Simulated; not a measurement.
# Be2Rh: a trial structure relaxed, part 2 of 3

Where does Be2Rh go from the start given, Fe2P type (P-62m, No. 189)?

DFT PBE, scalar-relativistic, plane waves, PAW. The steps go on from the part before.

### Step 3. Coarse relaxation

The input, input.yaml:

```yaml
crystal:
  lattice:
    - [5.2333867936, 0.0, 0.0]
    - [-2.6166933969, 4.5322459112, 0.0]
    - [0.0, 0.0, 3.060601009]
  atoms:
    - { symbol: Be, position: [0.256005, 0.0, 0.0] }
    - { symbol: Be, position: [0.743995, 0.743995, 0.0] }
    - { symbol: Be, position: [0.0, 0.256005, 0.0] }
    - { symbol: Be, position: [0.589005, 0.0, 0.5] }
    - { symbol: Be, position: [0.410995, 0.410995, 0.5] }
    - { symbol: Be, position: [0.0, 0.589005, 0.5] }
    - { symbol: Rh, position: [0.3333333333, 0.6666666667, 0.0] }
    - { symbol: Rh, position: [0.6666666667, 0.3333333333, 0.0] }
    - { symbol: Rh, position: [0.0, 0.0, 0.5] }
basis:
  ecutwfc: 420
kpoints:
  mp_grid: { grid: [6, 6, 6] }
hamiltonian:
  xc: pbe
scf:
  occupations: { method: gaussian, width: 0.1 }
  lower_state_search: "off"
output:
  forces: true
  stress: true
  eigenvalues: true
relax:
  adjacent_minimum: "off"
  f_tol: 0.04
  max_steps: 70
  cell: { stress_tol: 0.4 }
```

Run with:

```console
> dft run input.yaml --threads 1 --pin off --max-ram 2560MiB --backend cpu --events-out ev --progress --plain --runs-dir out
```

The log of the run:

```text
Warning: RAYON_NUM_THREADS=1 ignored (pool sized by the plan → 1); use --threads N
Engine: dft, x86_64-unknown-linux-gnu
Pseudopotentials: kind: paw
Pseudopotential: Be, paw, valence charge 2, recommended cutoff 420 eV (normal), Be.paw
Pseudopotential: Rh, paw, valence charge 17, recommended cutoff 420 eV (normal), Rh.paw
Functional definition: PBE
  parameter kappa = 0.804
  parameter beta = 0.06672455060314922
  exchange = pbe_x(kappa = kappa, mu = beta*pi^2/3)
  correlation = pbe_c(beta = beta)
Crystal: 9 atoms, lattice volume = 72.594 Å³
Basis set: ecut = 420 eV, 1409 PW (Γ), exchange–correlation on 72×72×48 points (8 copies of the dense FFT grid, shifted against one another)
Bands: 41, of which v1, the nominal top of the filled ones, is band 32 counted from 1 (31 counted from 0)
Symmetry: 12 space group operations
Space group: P-62m (ITA 189), of the structure as read, at distance tolerance 4.2e-5 Å
k-points: 28 of 216 (time reversal used)
Non-local potential: Be, projectors of the file, l = 0: 2, l = 1: 2, l = 2: 1
Non-local potential: Rh, projectors of the file, l = 0: 3, l = 1: 2, l = 2: 2, l = 3: 1
PAW form: soft (Blöchl's): semilocal exchange-correlation on the pseudo side does not see the compensation charge
PAW one-centre angular grid: Be, 110 points (default); XC on 64 Gauss nodes
PAW one-centre angular grid: Rh, 590 points (default); XC on 64 Gauss nodes
Initial density: superposition of atomic densities (neutral atoms: chi_scale 0, normalization atom), corrected by the library's trained network
Initial wavefunctions: pseudopotential atomic-orbital guess
Functional: x = pbe(κ = 0.804, μ = 0.2195149727645171), c = pbe(β = 0.06672455060314922)
SCF iter   1: F=—  HF=-19761.817296 eV  |F-HF|=—  |Δ(HF+E_count)|=         —  Δρ=1.10e-2  dr2=5.96e-2  ethr=1.77e-3  ⟨swp⟩=9.3  Hψ=6088  notcnv=0  defer=20
preconditioner: auto → Kerker (q_TF=auto, 2.665 Å⁻¹)  [metal: Δε(μ)=0.049 eV  Ē_g=9.296 eV  σ=0.100 eV  W_gap=0.27  n_scr=26 (ndim 8)  ℏωp=27.2 eV  f_vac=0.000  D(μ)=3.72/eV (n_scr^D=32)]
SCF iter   2: F=—  HF=-19761.806726 eV  |F-HF|=—  |Δ(HF+E_count)|=   1.06e-2  Δρ=5.30e-3  dr2=1.32e-2  ethr=9.46e-5  ⟨swp⟩=1.0  Hψ=1372  notcnv=0  defer=23
SCF iter   3: F=—  HF=-19761.800936 eV  |F-HF|=—  |Δ(HF+E_count)|=   5.79e-3  Δρ=1.06e-3  dr2=9.36e-4  ethr=2.10e-5  ⟨swp⟩=2.4  Hψ=1549  notcnv=0  defer=23
SCF iter   4: F=—  HF=-19761.800750 eV  |F-HF|=—  |Δ(HF+E_count)|=   1.86e-4  Δρ=1.84e-4  dr2=6.65e-5  ethr=1.49e-6  ⟨swp⟩=1.8  Hψ=1308  notcnv=0  defer=23
SCF iter   5: F=—  HF=-19761.800575 eV  |F-HF|=—  |Δ(HF+E_count)|=   1.75e-4  Δρ=6.38e-5  dr2=3.23e-6  ethr=1.06e-7  ⟨swp⟩=2.0  Hψ=1271  notcnv=0  defer=23
SCF iter   6: F=—  HF=-19761.800574 eV  |F-HF|=—  |Δ(HF+E_count)|=   7.04e-7  Δρ=1.47e-5  dr2=1.96e-7  ethr=5.12e-9  ⟨swp⟩=2.0  Hψ=1870  notcnv=0  defer=23
SCF iter   7: F=-19761.800574 eV  HF=-19761.800574 eV  |F-HF|=3.26e-9  |Δ(HF+E_count)|=   1.93e-8  Δρ=4.59e-6  dr2=8.80e-9  ethr=1.59e-10  ⟨swp⟩=9.8  Hψ=4481  notcnv=0
SCF 1 converged in 7 iterations: F = -19761.800574 eV  dr2 = 8.80e-9
relax step   1: F+E_penalty+E_count = -19761.80057411 eV  Δ(F+E_penalty+E_count) = +0.000e0 eV  max|allowed force component| = 7.993e-1 eV/Å  Δτ_max = 0.0000 Å  P = +83.102 GPa  Ω = 72.594 Å³  (7 SCF iters, dr2 threshold 1.00e-7 eV, accepted)
Crystal: 9 atoms, lattice volume = 83.389 Å³
Basis set: ecut = 420 eV, 1625 PW (Γ), exchange–correlation on 72×72×48 points (8 copies of the dense FFT grid, shifted against one another)
Initial density: handed on by an earlier stage of this run
Initial wavefunctions: those handed on with the density
iter 1 solved again at ethr=1.04e-3 eV; its pass at ethr=3.10e-3 eV (dr2=6.56e-1 eV) is discarded
SCF iter   1: F=—  HF=-19765.738909 eV  |F-HF|=—  |Δ(HF+E_count)|=         —  Δρ=2.34e-2  dr2=6.66e-1  ethr=1.04e-3  ⟨swp⟩=1.6  Hψ=6095  notcnv=0
preconditioner: auto → Kerker (q_TF=auto, 2.604 Å⁻¹)  [metal: Δε(μ)=0.045 eV  Ē_g=8.311 eV  σ=0.100 eV  W_gap=0.24  n_scr=26 (ndim 8)  ℏωp=25.4 eV  f_vac=0.000  D(μ)=3.59/eV (n_scr^D=32)]
SCF iter   2: F=—  HF=-19765.617103 eV  |F-HF|=—  |Δ(HF+E_count)|=   1.22e-1  Δρ=1.03e-2  dr2=1.26e-1  ethr=1.04e-3  ⟨swp⟩=2.1  Hψ=1422  notcnv=0
SCF iter   3: F=—  HF=-19765.591358 eV  |F-HF|=—  |Δ(HF+E_count)|=   2.57e-2  Δρ=2.61e-3  dr2=4.72e-3  ethr=2.00e-4  ⟨swp⟩=2.1  Hψ=1521  notcnv=0
SCF iter   4: F=—  HF=-19765.590518 eV  |F-HF|=—  |Δ(HF+E_count)|=   8.40e-4  Δρ=4.09e-4  dr2=2.03e-4  ethr=7.49e-6  ⟨swp⟩=2.2  Hψ=2101  notcnv=0  defer=1
SCF iter   5: F=—  HF=-19765.590023 eV  |F-HF|=—  |Δ(HF+E_count)|=   4.94e-4  Δρ=9.97e-5  dr2=6.23e-6  ethr=3.22e-7  ⟨swp⟩=2.4  Hψ=1977  notcnv=0  defer=1
SCF iter   6: F=—  HF=-19765.590022 eV  |F-HF|=—  |Δ(HF+E_count)|=   1.37e-6  Δρ=3.21e-5  dr2=1.19e-6  ethr=1.43e-9  ⟨swp⟩=7.8  Hψ=4986  notcnv=0
SCF iter   7: F=-19765.590022 eV  HF=-19765.590022 eV  |F-HF|=4.55e-8  |Δ(HF+E_count)|=   1.71e-7  Δρ=7.16e-6  dr2=6.05e-8  ethr=1.43e-9  ⟨swp⟩=4.1  Hψ=3326  notcnv=0
SCF 2 converged in 7 iterations: F = -19765.590022 eV  dr2 = 6.05e-8
relax step   2: F+E_penalty+E_count = -19765.59002156 eV  Δ(F+E_penalty+E_count) = -3.789e0 eV  max|allowed force component| = 4.277e-1 eV/Å  Δτ_max = 0.0099 Å  P = +33.759 GPa  Ω = 83.389 Å³  energy of the carried Pulay correction = -7.128e-3 eV  (7 SCF iters, dr2 threshold 9.00e-7 eV, accepted)
Crystal: 9 atoms, lattice volume = 92.797 Å³
Basis set: ecut = 420 eV, 1835 PW (Γ), exchange–correlation on 72×72×48 points (8 copies of the dense FFT grid, shifted against one another)
iter 1 solved again at ethr=7.38e-4 eV; its pass at ethr=3.10e-3 eV (dr2=4.65e-1 eV) is discarded
SCF iter   1: F=—  HF=-19766.898620 eV  |F-HF|=—  |Δ(HF+E_count)|=         —  Δρ=1.84e-2  dr2=4.79e-1  ethr=7.38e-4  ⟨swp⟩=1.1  Hψ=5436  notcnv=0
preconditioner: auto → Kerker (q_TF=auto, 2.558 Å⁻¹)  [metal: Δε(μ)=0.008 eV  Ē_g=7.529 eV  σ=0.100 eV  W_gap=0.05  n_scr=26 (ndim 8)  ℏωp=24.1 eV  f_vac=0.000  D(μ)=3.21/eV (n_scr^D=26)]
SCF iter   2: F=—  HF=-19766.816449 eV  |F-HF|=—  |Δ(HF+E_count)|=   8.22e-2  Δρ=7.89e-3  dr2=8.95e-2  ethr=7.38e-4  ⟨swp⟩=2.0  Hψ=1390  notcnv=0
SCF iter   3: F=—  HF=-19766.799173 eV  |F-HF|=—  |Δ(HF+E_count)|=   1.73e-2  Δρ=1.91e-3  dr2=3.08e-3  ethr=1.42e-4  ⟨swp⟩=2.2  Hψ=1551  notcnv=0
SCF iter   4: F=—  HF=-19766.798531 eV  |F-HF|=—  |Δ(HF+E_count)|=   6.42e-4  Δρ=3.52e-4  dr2=1.95e-4  ethr=4.88e-6  ⟨swp⟩=2.4  Hψ=2018  notcnv=0
SCF iter   5: F=—  HF=-19766.798017 eV  |F-HF|=—  |Δ(HF+E_count)|=   5.13e-4  Δρ=7.85e-5  dr2=6.10e-6  ethr=3.10e-7  ⟨swp⟩=2.5  Hψ=1826  notcnv=0
SCF iter   6: F=—  HF=-19766.798016 eV  |F-HF|=—  |Δ(HF+E_count)|=   1.29e-6  Δρ=2.57e-5  dr2=9.63e-7  ethr=1.43e-9  ⟨swp⟩=7.0  Hψ=4802  notcnv=0
SCF iter   7: F=-19766.798016 eV  HF=-19766.798016 eV  |F-HF|=2.17e-8  |Δ(HF+E_count)|=   1.49e-7  Δρ=4.79e-6  dr2=3.23e-8  ethr=1.43e-9  ⟨swp⟩=3.9  Hψ=3149  notcnv=0
the search or the solves at the SCF's close seem to have found levels that the self-consistency loop had missed (the run counts 1). By its estimate they hold under 1e-12 electrons; where the run keeps them, the occupations were computed again with them
SCF 3 converged in 7 iterations: F = -19766.798016 eV  dr2 = 3.23e-8
relax step   3: F+E_penalty+E_count = -19766.79801593 eV  Δ(F+E_penalty+E_count) = -1.208e0 eV  max|allowed force component| = 1.700e-1 eV/Å  Δτ_max = 0.0230 Å  P = +8.553 GPa  Ω = 92.797 Å³  energy of the carried Pulay correction = -1.259e-2 eV  (7 SCF iters, dr2 threshold 9.00e-7 eV, accepted)
[... from here on, the SCF cycles and remarks between the steps are left out ...]
relax step   4: F+E_penalty+E_count = -19766.92890675 eV  Δ(F+E_penalty+E_count) = -1.309e-1 eV  max|allowed force component| = 2.265e-1 eV/Å  Δτ_max = 0.1718 Å  P = -0.614 GPa  Ω = 97.426 Å³  energy of the carried Pulay correction = -1.506e-2 eV  (6 SCF iters, dr2 threshold 9.00e-7 eV, accepted)
relax step   5: F+E_penalty+E_count = -19766.96445338 eV  Δ(F+E_penalty+E_count) = -3.555e-2 eV  max|allowed force component| = 1.758e-1 eV/Å  Δτ_max = 0.0130 Å  P = -0.629 GPa  Ω = 97.155 Å³  energy of the carried Pulay correction = -1.491e-2 eV  (6 SCF iters, dr2 threshold 9.00e-7 eV, accepted)
relax step   6: F+E_penalty+E_count = -19766.99848264 eV  Δ(F+E_penalty+E_count) = -3.403e-2 eV  max|allowed force component| = 1.075e-1 eV/Å  Δτ_max = 0.0377 Å  P = -0.595 GPa  Ω = 96.451 Å³  energy of the carried Pulay correction = -1.455e-2 eV  (6 SCF iters, dr2 threshold 9.00e-7 eV, accepted)
relax step   7: F+E_penalty+E_count = -19767.01975870 eV  Δ(F+E_penalty+E_count) = -2.128e-2 eV  max|allowed force component| = 9.602e-2 eV/Å  Δτ_max = 0.0730 Å  P = -0.433 GPa  Ω = 96.088 Å³  energy of the carried Pulay correction = -1.436e-2 eV  (6 SCF iters, dr2 threshold 9.00e-7 eV, accepted)
relax step   8: F+E_penalty+E_count = -19767.05045595 eV  Δ(F+E_penalty+E_count) = -3.070e-2 eV  max|allowed force component| = 3.462e-2 eV/Å  Δτ_max = 0.1931 Å  P = +0.545 GPa  Ω = 95.377 Å³  energy of the carried Pulay correction = -1.398e-2 eV  (6 SCF iters, dr2 threshold 9.00e-7 eV, accepted)
relax step   9: F+E_penalty+E_count = -19767.05123447 eV  Δ(F+E_penalty+E_count) = -7.785e-4 eV  max|allowed force component| = 1.258e-2 eV/Å  Δτ_max = 0.0016 Å  P = -0.146 GPa  Ω = 95.888 Å³  energy of the carried Pulay correction = -1.425e-2 eV  (6 SCF iters, dr2 threshold 9.00e-7 eV, accepted)
relax step  10: F+E_penalty+E_count = -19767.16860792 eV  Δ(F+E_penalty+E_count) = -1.174e-1 eV  max|allowed force component| = 7.854e-3 eV/Å  Δτ_max = 0.0000 Å  P = +1.735 GPa  Ω = 95.888 Å³  stress off target by 4.36e0 GPa  SCF on the basis re-selected at this cell (its energy is not comparable with the rows above)  (6 SCF iters)
relax step  11: F+E_penalty+E_count = -19767.18018301 eV  Δ(F+E_penalty+E_count) = -1.158e-2 eV  max|allowed force component| = 1.694e-1 eV/Å  Δτ_max = 0.0606 Å  P = -2.143 GPa  Ω = 98.034 Å³  energy of the carried Pulay correction = -1.063e-3 eV  (6 SCF iters, dr2 threshold 9.00e-7 eV, accepted)
relax step  12: F+E_penalty+E_count = -19767.19956218 eV  Δ(F+E_penalty+E_count) = -1.938e-2 eV  max|allowed force component| = 3.612e-2 eV/Å  Δτ_max = 0.0331 Å  P = +0.011 GPa  Ω = 96.723 Å³  energy of the carried Pulay correction = -4.165e-4 eV  (6 SCF iters, dr2 threshold 9.00e-7 eV, accepted)
Basis set: ecut = 420 eV, 1867 PW (Γ), exchange–correlation on 80×80×54 points (8 copies of the dense FFT grid, shifted against one another)
iter 1 solved again at ethr=1.67e-7 eV; its pass at ethr=3.10e-3 eV (dr2=1.05e-4 eV) is discarded
SCF iter   1: F=—  HF=-19767.199836 eV  |F-HF|=—  |Δ(HF+E_count)|=         —  Δρ=2.61e-4  dr2=1.75e-6  ethr=1.67e-7  ⟨swp⟩=3.0  Hψ=8375  notcnv=0
preconditioner: auto → Kerker (q_TF=auto, 2.540 Å⁻¹)  [metal: Δε(μ)=0.018 eV  Ē_g=7.124 eV  σ=0.100 eV  W_gap=0.10  n_scr=26 (ndim 8)  ℏωp=23.6 eV  f_vac=0.000  D(μ)=3.42/eV (n_scr^D=26)]
SCF iter   2: F=—  HF=-19767.199999 eV  |F-HF|=—  |Δ(HF+E_count)|=   1.62e-4  Δρ=1.32e-4  dr2=4.29e-7  ethr=2.78e-9  ⟨swp⟩=1.5  Hψ=1368  notcnv=0
iter 3 did not close the SCF: its close was put off for the readings that it lacked (scf_convergence_deferred on its scf_iter line)
SCF iter   3: F=-19767.200035 eV  HF=-19767.200035 eV  |F-HF|=3.42e-8  |Δ(HF+E_count)|=   3.67e-5  Δρ=4.50e-6  dr2=2.14e-9  ethr=6.82e-10  ⟨swp⟩=1.1  Hψ=1280  notcnv=0
iter 4 did not close the SCF: its close was put off for the readings that it lacked (scf_convergence_deferred on its scf_iter line)
SCF iter   4: F=-19767.200035 eV  HF=-19767.200035 eV  |F-HF|=3.64e-11  |Δ(HF+E_count)|=   3.41e-8  Δρ=5.05e-7  dr2=2.23e-10  ethr=3.40e-12  ⟨swp⟩=2.0  Hψ=1985  notcnv=0
iter 5 did not close the SCF: its close was put off for the readings that it lacked (scf_convergence_deferred on its scf_iter line)
SCF iter   5: F=-19767.200035 eV  HF=-19767.200035 eV  |F-HF|=2.55e-11  |Δ(HF+E_count)|=  7.28e-12  Δρ=1.63e-7  dr2=3.85e-11  ethr=1.00e-12  ⟨swp⟩=1.0  Hψ=1148  notcnv=0
SCF iter   6: F=-19767.200035 eV  HF=-19767.200035 eV  |F-HF|=7.28e-12  |Δ(HF+E_count)|=  3.64e-12  Δρ=4.71e-8  dr2=1.45e-12  ethr=1.00e-12  ⟨swp⟩=1.1  Hψ=2461  notcnv=0
SCF 13 converged in 6 iterations: F = -19767.200035 eV  dr2 = 1.45e-12
relax step  13: F+E_penalty+E_count = -19767.20003547 eV  Δ(F+E_penalty+E_count) = -4.733e-4 eV  max|allowed force component| = 3.628e-2 eV/Å  Δτ_max = 0.0000 Å  P = +0.006 GPa  Ω = 96.723 Å³  stress off target by 8.89e-2 GPa  SCF on the basis re-selected at this cell (its energy is not comparable with the rows above)  (6 SCF iters)
basis re-selected at this cell: Δ(F+E_penalty+E_count) = -4.733e-4 eV, ΔP = -0.005 GPa vs the last step (what re-selecting the basis moved, of the pressure what is left beyond the Pulay correction that the steps carried, after the strain that the cell walked since its last selection, with what the two solves' SCF thresholds leave and, on support functions, any second-order correction that the steps lacked; it is no measure of the basis error at this ecutwfc). The dense FFT grid was sized anew with the basis: this SCF ran on 40×40×27 points, the steps before it on 40×40×25, so part of this shift can come from that change (see relax.cell in the input reference). This SCF's stress stands 8.89e-2 GPa from its target on what of the cell is left free (relax.cell.stress_tol is 4.00e-1 GPa) and its largest allowed force component is 3.63e-2 eV/Å (relax.f_tol is 4.00e-2 eV/Å): within both
SCF converged after 6 iterations
Free energy (F): -19767.200035 eV
Harris-Foulkes:  -19767.200035 eV  (|F-HF|=7.28e-12)
Internal energy: -19767.182949 eV  (E = F + TS)
E sigma→0 (E₀):  -19767.191492 eV
Entropy (-TS):   -0.017087 eV (-1.899 meV/atom)
Fermi energy:    12.956877 eV
--- Per-component energies (eV) ---
  E_band       = -614.368360
  E_kinetic    = 1847.875795
  E_local      = -7079.952529  (includes V_loc(G=0)·N_el)
  E_nonlocal   = 1097.101165
  E_hartree    = 2654.410553
  E_xc         = -783.863615
  E_vxc        = -959.939027  (∫ρ·V_xc dr)
  E_paw        = -11121.929227  (= ΣΔE_a)
  E_vpaw       = -828.277522  (= ΣTr[D̂ρ^β])
  E_aug_tail   = 0.002609  (compensation charges beyond the density's cutoff)
  E_ewald      = -6380.827699
  E_smearing   = -0.017087  (= −TS)
  E_closure    = 0.000000  (closes the sum)
  Σ components = -19767.200035   (vs F -19767.200035, Δ=0.00e0)
--- Forces (eV/Å), atoms counted from 1 ---
  atom   1  Be    -0.03628157    -0.00000000     0.00000000
  atom   2  Be     0.01814078     0.03142076     0.00000000
  atom   3  Be     0.01814078    -0.03142076     0.00000000
  atom   4  Be    -0.00019229    -0.00000000     0.00000000
  atom   5  Be     0.00009614     0.00016653     0.00000000
  atom   6  Be     0.00009614    -0.00016653     0.00000000
  atom   7  Rh     0.00000000    -0.00000000     0.00000000
  atom   8  Rh    -0.00000000     0.00000000     0.00000000
  atom   9  Rh    -0.00000000     0.00000000     0.00000000
  max |Σ_I F_I| component: 3.07e-17 eV/Å
--- Stress (GPa, compression-positive) ---
       -0.034802      -0.000000       0.000000
        0.000000      -0.034802       0.000000
        0.000000       0.000000       0.088853
  P = ⅓ Tr σ = 0.0064 GPa (0.064 kbar)
--- Band table (eV; the first three rows and the last of 28) ---
  k-point 0: bands = ["-65.2911", "-65.1910", "-65.1840", "-33.4211", "-33.1749", "-33.1749", "-33.1516", "-33.1516", "-33.1305", "-33.1189", "-33.1178", "-33.1178", "3.9190", "7.0247", "8.0583", "8.0583", "8.3335", "8.9651", "8.9651", "9.2831", "9.3495", "9.3495", "9.9650", "9.9650", "10.2264", "10.2264", "11.4759", "11.4759", "11.8215", "12.7947", "12.8304", "12.8304", "12.9603", "13.7117", "13.7117", "18.3068", "18.3068", "18.9738", "19.0625", "19.7022", "19.7022"]
  k-point 1: bands = ["-65.2910", "-65.1910", "-65.1840", "-33.4236", "-33.1748", "-33.1748", "-33.1509", "-33.1509", "-33.1328", "-33.1213", "-33.1182", "-33.1182", "4.2049", "7.3610", "8.0746", "8.0746", "8.6422", "8.6422", "8.7339", "9.0980", "9.5716", "9.5716", "9.7997", "9.7997", "10.4947", "10.4947", "11.1746", "11.2795", "11.2795", "12.7527", "12.9293", "12.9293", "13.0426", "13.7468", "13.7468", "17.3338", "18.3879", "18.3879", "19.0817", "19.0817", "19.3601"]
  k-point 2: bands = ["-65.2909", "-65.1908", "-65.1838", "-33.4284", "-33.1746", "-33.1746", "-33.1497", "-33.1497", "-33.1373", "-33.1262", "-33.1190", "-33.1190", "5.0203", "7.5793", "8.1069", "8.1069", "8.3260", "8.3260", "8.8966", "9.5554", "9.5554", "9.6042", "9.6042", "9.8670", "10.9488", "10.9987", "10.9987", "11.1788", "11.1788", "12.1759", "12.4742", "12.8321", "12.8321", "13.8367", "13.8367", "15.5491", "16.5267", "17.9537", "17.9537", "18.5642", "18.5642"]
  k-point 27: bands = ["-65.2908", "-65.1873", "-65.1873", "-33.4310", "-33.1791", "-33.1515", "-33.1515", "-33.1470", "-33.1470", "-33.1315", "-33.1315", "-33.1145", "6.9217", "7.3773", "7.3773", "7.7399", "7.8379", "7.8379", "9.1129", "9.2260", "9.2260", "9.5803", "9.5803", "10.4537", "10.6804", "11.3037", "11.3037", "11.3566", "11.7120", "11.7898", "11.7898", "12.0543", "12.0543", "13.4538", "15.9283", "15.9283", "16.8870", "16.8870", "18.3687", "20.2891", "20.2891"]
--- Relaxed structure (11 steps of the walk, 11 accepted, 2 SCFs on fresh bases) ---
  F+E_penalty+E_count = -19767.20003547 eV   max|allowed force component| = 3.628e-2 eV/Å   (the final SCF, on the basis selected at the relaxed cell)
  cell:  # Å, volume = 96.7230 Å³
    - [5.448640073659483, 6.010959713092035e-11, 0.0]
    - [-2.724320036881798, 4.718660719836973, 0.0]
    - [0.0, 0.0, 3.7620359443729896]
  atoms:
    - { symbol: Be, position: [0.22881876436258303, 1.6196228988258708e-18, 0.0] }
    - { symbol: Be, position: [0.771181235637417, 0.7711812356374168, 0.0] }
    - { symbol: Be, position: [1.3877787807814457e-17, 0.228818764362583, 0.0] }
    - { symbol: Be, position: [0.4874086350054544, 4.866500662243462e-18, 0.5] }
    - { symbol: Be, position: [0.5125913649945455, 0.5125913649945456, 0.5] }
    - { symbol: Be, position: [-2.7755575615628914e-17, 0.48740863500545456, 0.5] }
    - { symbol: Rh, position: [0.33333333333333326, 0.6666666666666667, 0.0] }
    - { symbol: Rh, position: [0.6666666666666667, 0.33333333333333326, 0.0] }
    - { symbol: Rh, position: [4.681496714654262e-19, 4.252793353752376e-19, 0.5] }
```

It took 56 s on 1 thread of Intel Xeon 6975P-C (Granite Rapids), shared host; peak memory 0.43 GiB.

The steps of the relaxation:

```csv
step,energy from step 1 (eV/cell),largest force component (eV/Å),pressure (GPa),volume (Å³)
1,0.0000,0.7993,83.10,72.59
2,-3.7894,0.4277,33.76,83.39
3,-4.9974,0.1700,8.55,92.80
4,-5.1283,0.2265,-0.61,97.43
5,-5.1639,0.1758,-0.63,97.15
6,-5.1979,0.1075,-0.59,96.45
7,-5.2192,0.0960,-0.43,96.09
8,-5.2499,0.0346,0.54,95.38
9,-5.2507,0.0126,-0.15,95.89
10,-5.3680,0.0079,1.73,95.89
11,-5.3796,0.1694,-2.14,98.03
12,-5.3990,0.0361,0.01,96.72
13,-5.3995,0.0363,0.01,96.72
```

Step 1 is the start. Steps 10, 13 each repeat the geometry before them on a plane-wave basis chosen anew, so the energy can jump there without any move.

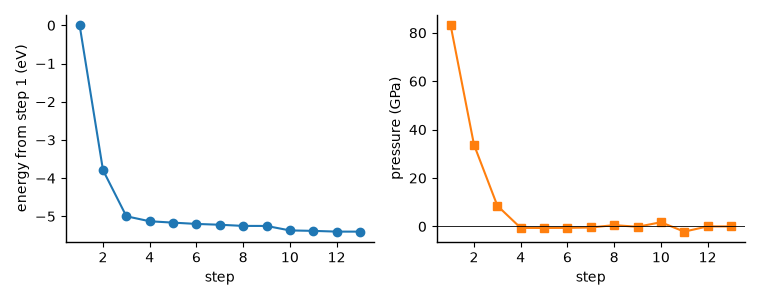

Energy and pressure along the relaxation.

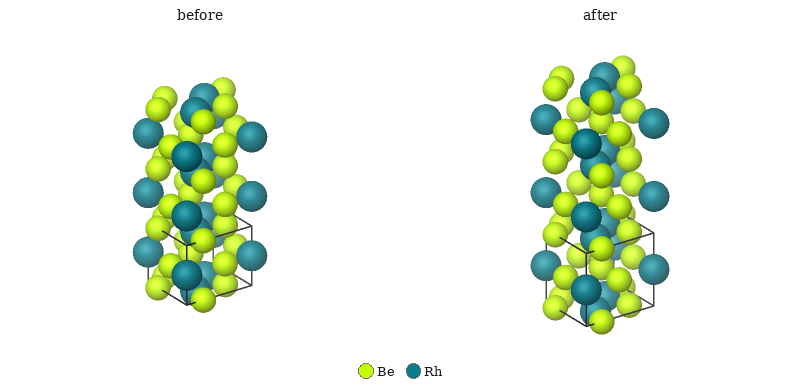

Before and after, at one scale.

|  | before | after | change |
| --- | --- | --- | --- |
| a (Å) | 5.233 | 5.449 | +4.1 % |
| b (Å) | 5.233 | 5.449 | +4.1 % |
| c (Å) | 3.061 | 3.762 | +22.9 % |
| volume (Å³/atom) | 8.07 | 10.75 | +33.2 % |
| shortest distance (Å) | 1.978 | 2.158 | +9.1 % |
| space group (0.01 Å) | P-62m | P-62m | same |

Forces and stress were held to the start's 12 operations: a distortion of lower symmetry was not tested.

[end of part 2 of 3]
